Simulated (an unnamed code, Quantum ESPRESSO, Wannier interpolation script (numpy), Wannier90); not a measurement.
# 1 ML Cr on Nb(001), 1 substrate layers in the unnamed code and in Quantum ESPRESSO with Wannier90, part 2 of 2

The same cell of 1 ML Cr on Nb(001), 1 substrate layers goes through two programs. Which numbers are robust?

unnamed code, and Quantum ESPRESSO with Wannier90; PBE, plane waves, spinors with spin–orbit coupling; Wannier interpolation.

So far. Step 4 (Berry-phase sums): On the meshes from coarse to fine the spin Hall component z:xy at 300 K reads 0.414, 0.331 and 0.259 (hbar/e) e²/h. The last step changes it by about 28 %, so the sum is not converged. Step 5 (Self-consistent run, Quantum ESPRESSO): The run ends ferrimagnetic, in the typed pattern.

### Step 8. Wannier90

Level of this step: PBE plane-wave DFT on spinors with spin-orbit coupling, PseudoDojo norm-conserving fully relativistic potentials; Wannier functions (Wannier90).

The subspace is chosen for smoothness across the zone with the frozen states kept; with no localisation steps the functions are the projections of the trial orbitals on that subspace.

File w.win:

```
num_wann = 36
num_bands = 160
exclude_bands = 1-16
dis_win_max = 31.23
dis_froz_max = 3.36
dis_num_iter = 100
dis_conv_tol = 1e-7
dis_mix_ratio = 0.8
num_iter = 0
conv_tol = 1e-6
conv_window = 4
num_print_cycles = 50
guiding_centres = true
spinors = true
spn_formatted = true
write_u_matrices = true
begin projections
f=0.000000,0.000000,0.455545:s;p;d
f=0.500000,0.500000,0.544455:s;p;d
end projections
begin unit_cell_cart
ang
 3.32790000 0.00000000 0.00000000
 0.00000000 3.32790000 0.00000000
 0.00000000 0.00000000 15.36620200
end unit_cell_cart
begin atoms_frac
Nb 0.00000000 0.00000000 0.45554500
Cr 0.50000000 0.50000000 0.54445500
end atoms_frac
mp_grid = 4 4 1
begin kpoints
 0.0000000000 0.0000000000 0.0000000000
 0.0000000000 0.2500000000 0.0000000000
 0.0000000000 0.5000000000 0.0000000000
 ... (the rest of the uniform mesh)
end kpoints
```

Launch:

```console
$ OMP_NUM_THREADS=1 mpirun -n 2 wannier90.x w > wannier90.out
```

The program printed:

```text
[excerpt: banners, tables of k-points and intermediate centres left out]
                                    SYSTEM
                                    ------
                              Lattice Vectors (Ang)
                    a_1     3.327900   0.000000   0.000000
                    a_2     0.000000   3.327900   0.000000
                    a_3     0.000000   0.000000  15.366202
                   Unit Cell Volume:     170.17943  (Ang^3)
                        Reciprocal-Space Vectors (Ang^-1)
                    b_1     1.888033   0.000000   0.000000
[...]
 All done: wannier90 exiting
```

Wannier90's subspace iteration was stopped at its cap, which is common practice; the check of the interpolation is the first test of the model.

This step gave:

```
gauge-invariant spread : 36.26 Å²
diagonal spread        : 0.08647 Å²
off-diagonal spread    : 28.52 Å²
total spread           : 64.87 Å²
```

Interpolated by postw90 (geninterp) along a path through the zone, the model misses the run's bands near the Fermi energy by 20 meV r.m.s. (104 meV at most).

### Step 9. Sums over the zone

The same sums are made on Wannier90's model.

A script takes Wannier90's subspace and gauge as they are, with no iterations of its own, and reads the exact spin matrices. Pairs of states closer than 0.02 eV are damped in the spin and orbital sums (the key broadening serves the optics alone). Meshes are rounded to multiples of the Wannier mesh, and the results are averaged over the point group, which imposes its zeros and equalities. The cell holds 15.4 Å along the normal, vacuum included. Logs give S/cm of that cell; tables and results give the sheet's conductance, and components with a current or field along the normal have no meaning. The axis is that of the majority spin, which the programs print as a positive magnetization.

File berry.in:

```
seed = w
model = wannier90
reduce_mesh = true
fermi_energy = 0.36387
temperature = 300
threads = 2
electrons = 11
moments = 0.000 0.000 -1.195  -0.000 -0.000 2.881
meshes = 48 48 1  104 104 1  156 156 1
outer_window = -4.5 31.23
frozen_window = -4.5 3.36
broadening = 0.05
plane = -0.5 -0.5 -0.0  1 0 0  0 1 0
plane_points = 61
node_window = 0.2
node_mesh = 14
```

Launch:

```console
$ python berry.py berry.in
```

The program printed:

```text
Wannier interpolation of Berry-phase quantities

 bands 160, functions 36, k-points 16 (4 4 1), neighbours 6
 states in the outer window: 134 to 159; frozen: 20 to 23
 subspace: Omega_I = 36.2591 A^2 [...]; least singular value of the projections 1.10e-01; [...]; share on the trial orbitals 0.9382
 total spread 64.8677 A^2
   n      centre (A)                     spread (A^2)
   1    0.0000    0.0000    7.0658     3.2134
   2    0.0000    0.0000    7.0528     2.9517
   3    0.0000    0.0000    6.8089     3.3334
   4    0.0000    0.0000    6.7388     3.3139
   5    0.0000    0.0000    6.8157     3.1106
   6    0.0000    0.0000    6.6019     2.7791
[...]
sums are averaged over 8 operations of the point group (4 with time reversal)
 Fermi level of the model for 11 electrons at 300 K: 0.3397 eV (-24 meV from the typed one)
 model ready after 2 s

 anomalous Hall conductivity at the Fermi level (S/cm)
   mesh            T = 0: yz          zx          xy    |  T: yz          zx          xy       seconds   points summed
   48   48    1          0.0         0.0       -61.5  |         0.0         0.0      -409.6       2.7      2304
  104  104    1          0.0         0.0      -103.1  |         0.0         0.0      -344.8       2.0      1680
  156  156    1          0.0         0.0      -101.3  |         0.0         0.0      -222.6       4.1      3360
 mesh 48 48 1: spin Hall z:xy x:yz y:zx     110.4      -2.7       9.6; orbital     661.2      -4.1     313.7; Nernst   0.000   0.000   1.379
 mesh 104 104 1: spin Hall z:xy x:yz y:zx      97.6      -2.7       9.3; orbital     662.1      -4.1     309.4; Nernst   0.000   0.000   1.661
 mesh 156 156 1: spin Hall z:xy x:yz y:zx      76.2      -2.7       8.6; orbital     653.0      -4.1     308.9; Nernst   0.000   0.000   0.496
 largest part removed by the averaging on the shifted mesh 48 48 1 (noise of model and mesh): ahc 0, shc 3, ohc 8

 at the Fermi level, T = 300 K: states below 11.000, density of states 3.012 /eV a cell
 anomalous Nernst conductivity yz zx xy (A/(m K)):     0.000     0.000     0.496
 plasma energies xx yy zz (eV):    2.298    2.298    0.000
 spin moment of the model (muB):    0.000    0.000    1.180
 orbital moment about the atoms (muB):   0.0000   0.0000   0.0324
 spin Hall conductivity ((hbar/e) S/cm); rows current, columns field
   x         0.0        0.0        0.0
             0.0        0.0       -2.7
             0.0       -8.6        0.0
   y         0.0        0.0        2.7
             0.0        0.0        0.0
             8.6        0.0        0.0
   z         0.0       76.2        0.0
           -76.2        0.0        0.0
             0.0        0.0        0.0
 orbital (atom-centred) Hall conductivity ((hbar/e) S/cm); rows current, columns field
   x         0.0        0.0        0.0
             0.0        0.0       -4.1
             0.0     -308.9        0.0
   y         0.0        0.0        4.1
             0.0        0.0        0.0
           308.9        0.0        0.0
   z         0.0      653.0        0.0
          -653.0        0.0        0.0
             0.0        0.0        0.0
 Berry curvature dipole D_ab:   0.0000   0.0006   0.0000  -0.0006   0.0000   0.0000   0.0000   0.0000   0.0000

[...]
curvature map on 61 x 61 points: largest |Omega| x y z (A^2)        2.5        2.5      759.3

 touching points of neighbouring bands within 0.2 eV: 0 found (0 s; the search isn't exhaustive)
    k (fractional)              lower band  E-EF (eV)  Chern number

 done after 14 s
```

The job ended after 14 s (2 threads; peak memory 0.24 GiB; 24 s of CPU time).

Counting electrons on the dense mesh moves the Fermi energy by -24 meV from the typed one; the mesh and smearing of the self-consistent run and the miss of the model all enter. All sums of the script use the moved value.

The model follows the run's bands within 1.5 eV of the Fermi energy to 20 meV r.m.s. and 104 meV at worst, inside the 50 and 400 meV that were set as limits.

On the meshes from coarse to fine the Hall conductance at 300 K reads -1.625, -1.368 and -0.883 e²/h. The last step changes it by about 55 %, so the sum is not converged.

On the meshes from coarse to fine the spin Hall component z:xy at 300 K reads 0.438, 0.387 and 0.302 (hbar/e) e²/h. The last step changes it by about 28 %, so the sum is not converged.

### Step 10. The two chains compared

Potentials: norm-conserving in the unnamed code, norm-conserving in Quantum ESPRESSO (the same PseudoDojo files). Cutoffs 1020 and 1088.5 eV, self-consistent meshes 6×6×1 and 6×6×1, smearing 0.05 and 0.05 eV.

```tsv
quantity	unnamed code	Quantum ESPRESSO
Hall conductivity, xy (e²/h)	-0.948	-0.883
spin Hall conductivity ((hbar/e) e²/h)	0.259	0.302
miss along the path near the Fermi energy, r.m.s. (eV)	0.02392	0.0199
```

The runs together. Table of anomalous Hall conductivity by shift of the Fermi energy, zero at the neutral filling:

```tsv
shift of the Fermi energy (eV)	unnamed code (e²/h)	Quantum ESPRESSO (e²/h)
-1.4	0.0670	0.483
-1.2	0.00800	0.0290
-1.0	-0.272	0.072
-0.8	0.51	0.583
-0.6	0.0350	0.079
-0.4	0.001	0.039
-0.2	-0.122	-0.12
0.0	-0.948	-0.883
0.2	0.465	0.53
0.4	0.036	0.135
0.6	0.343	0.515
0.8	-0.042	-0.309
1.0	0.808	0.701
1.2	1.97	2.27
1.4	0.123	0.0940
```

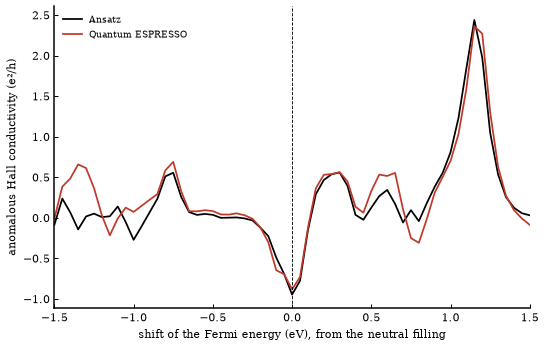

Anomalous Hall conductivity against shift of the Fermi energy.

### Step 11. What came out

* Hall conductivity, xy, the unnamed code: -0.948 e²/h
* Hall conductivity, xy, Quantum ESPRESSO: -0.883 e²/h
* spin Hall conductivity, the unnamed code: 0.259 (hbar/e) e²/h
* spin Hall conductivity, Quantum ESPRESSO: 0.302 (hbar/e) e²/h

The Hall conductivities, -0.948 and -0.883, differ by 6.9 % of the larger, which lies inside the last mesh step of the sums (0.49), so no difference between the programs is shown. The spin Hall conductivities, 0.259 and 0.302, differ by 14 % of the larger, which lies inside the last mesh step of the sums (0.085), so no difference between the programs is shown. In doubt for the unnamed code: the Hall value (not converged in the mesh) and the spin Hall value (not converged in the mesh). A shift of the Fermi energy by ±0.1 eV moves the largest component of the unnamed-code model between -0.948 and -0.153 e²/h, so doping, disorder or another functional can change it much. In doubt for Quantum ESPRESSO: the Hall value (not converged in the mesh) and the spin Hall value (not converged in the mesh). Over the scan the two curves (xy) lie furthest apart at a shift of -1.35 eV (-0.144 against 0.658), which is 33 % of the larger curve's peak. Both models are summed by one script on like meshes, so this tests the states and the Wannier functions, not the sum. The spin operators differ too: projected for the unnamed code, exact for Quantum ESPRESSO. From the self-consistent run with spin–orbit coupling to the sums, without any relaxation, topology or separate path step: 25 core-minutes on shared hosts (the first also minimised its own functions). The self-consistent runs give net moments of 1.19 and 1.19 μB a cell. In the results only the spin Hall component with the spin along the moments is given; where spin–orbit splittings are small, it also hangs on the damping of close pairs (0.02 eV here). Only the intrinsic part is computed; wherever there are carriers, scattering adds side-jump and skew parts of either sign. The typed magnetic state was kept; it was not shown to be the lowest, and a real sample may order otherwise. The atoms were not relaxed.

[Logs and program files are shortened in this print: banners, set-up blocks, solver, clock and traceback lines can be left out without a mark of their own.]

[Logs are printed without paths, hosts, clocks, repeated set-up lines and the standing remarks that a program may print on its own settings, such as how far it seeks lower states.]

[Hosts, paths, dates, database ids (printed as entryN), source tags and the programs' standing remarks are cut or masked in the printed files.]

[Where a cell is said to come from a database of computed structures, the database is the Materials Project.]

[Lattice constants of own cells that a recipe calls measured were typed without a cited source.]

[This study's Quantum ESPRESSO runs used version 7.5.]
